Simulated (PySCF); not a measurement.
```xyz
15

C     2.4192    0.5300   -2.2050
C     2.0111    0.3698   -1.0843
Si    1.4197    0.1578    0.6385
C     0.5643   -1.4991    0.9661
F     0.6369   -2.0844    2.2076
C    -0.4209   -0.3280    0.8630
C    -1.3716   -0.3070   -0.2484
C    -2.5663    0.2644   -0.2021
H     2.7677    0.6618   -3.1889
H     2.1104    0.8341    1.7165
H     0.4715   -2.2828    0.2196
H    -0.8609   -0.0513    1.8160
H    -1.0307   -0.7824   -1.1598
H    -3.2285    0.2686   -1.0501
H    -2.9263    0.7509    0.6896
```

Geometry: GFN2-xTB.

Method: PBE0/pcSseg-1, SCF density, gas phase, non-relativistic in PySCF 2.14.0.

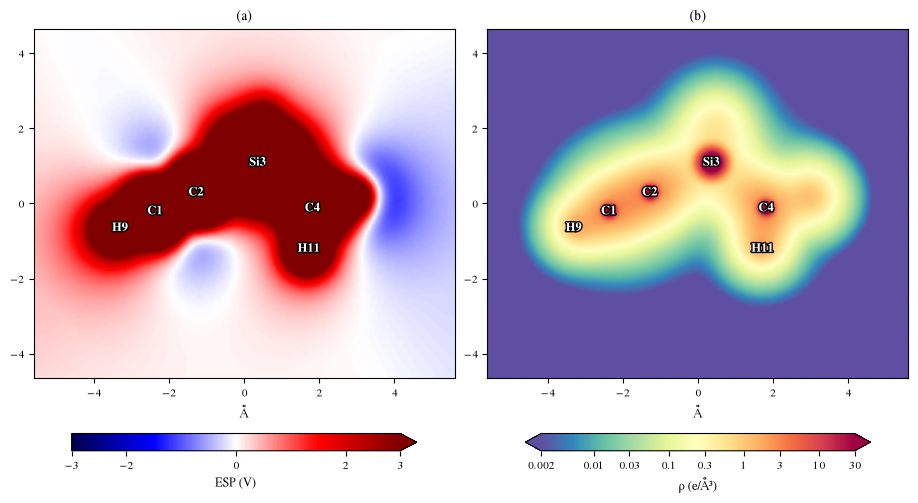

C6H7FSi. (a) electrostatic potential; (b) electron density on the plane of atoms Si3, C4 and H11.

What do the fields say about this system?

The plane passes through C, Si and H nuclei. C–C (1.20 Å): ρ at the midpoint is about 2.8 e/Å³. C–Si (1.83 Å): ρ at the midpoint is about 0.94 e/Å³. C–H (1.05 Å): ρ is about 2.2 e/Å³ halfway. C–Si (1.89 Å): ρ at the midpoint is about 0.86 e/Å³. Outside the dense part of the molecule the potential is most negative (−1.1 V) near F5, which lies off the plane.

The PBE0/pcSseg-1 NMR shielding run behind this (15 atoms in its input) took 33 s of wall time on one thread of Arm Neoverse V2, with a peak memory of 0.81 GiB. The host was shared, so the time is rough.
